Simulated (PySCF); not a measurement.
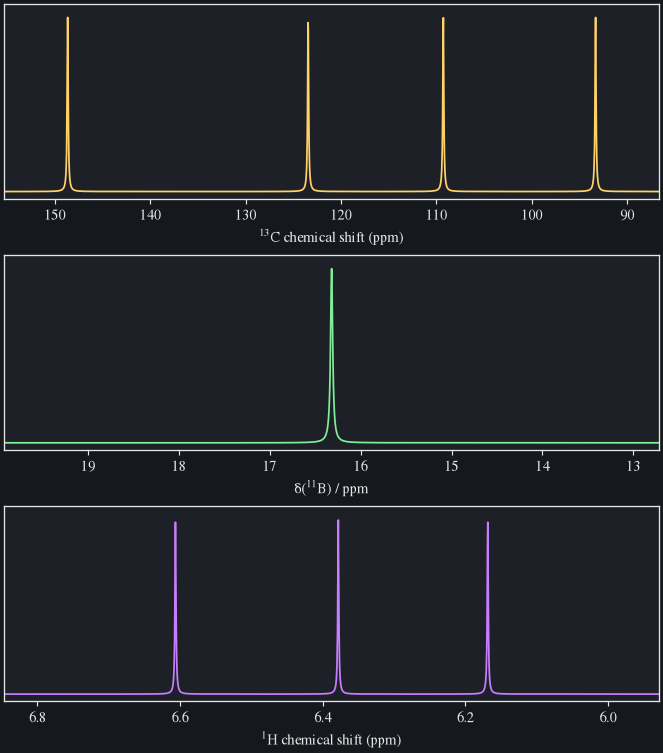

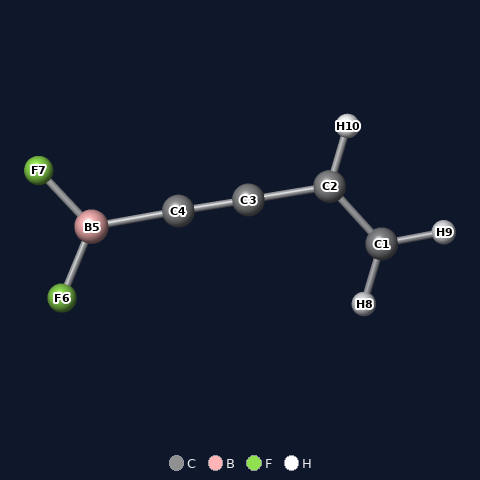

Spectrum and numbered structure of C₄H₃BF₂, SMILES C=CC#CB(F)F. GIAO shifts, PBE0/pcSseg-1 with PySCF, at a GFN2-xTB geometry (no frequency check), against TMS for ¹³C, BF₃.OEt₂ for ¹¹B and TMS for ¹H computed at the same level. Gas phase, fully decoupled, line heights follow the number of nuclei, widths are arbitrary (no quadrupolar broadening); values of one conformer, averaged over nuclei that symmetry or rotation about single bonds exchange, these motions taken as fast.

### Which atoms give which ¹³C line?

| δ (ppm) | nuclei | atoms |
| --- | --- | --- |
| 148.6 | 1 | C1 |
| 123.4 | 1 | C2 |
| 109.3 | 1 | C3 |
| 93.3 | 1 | C4 |

### Where does the ¹¹B line lie?

At 16.3 ppm (B5).

### Which atoms give which ¹H line?

```csv
δ (ppm),nuclei,atoms
6.61,1,H8
6.38,1,H9
6.17,1,H10
```

Caveats: the tight-binding geometry is rougher than a DFT one and adds to the error.

The PBE0/pcSseg-1 NMR shielding run behind this (10 atoms in its input) needed 15 s (wall time) on one thread of Arm Neoverse N1, with a peak memory of 0.62 GiB. The host was shared with other jobs, which can slow a run.
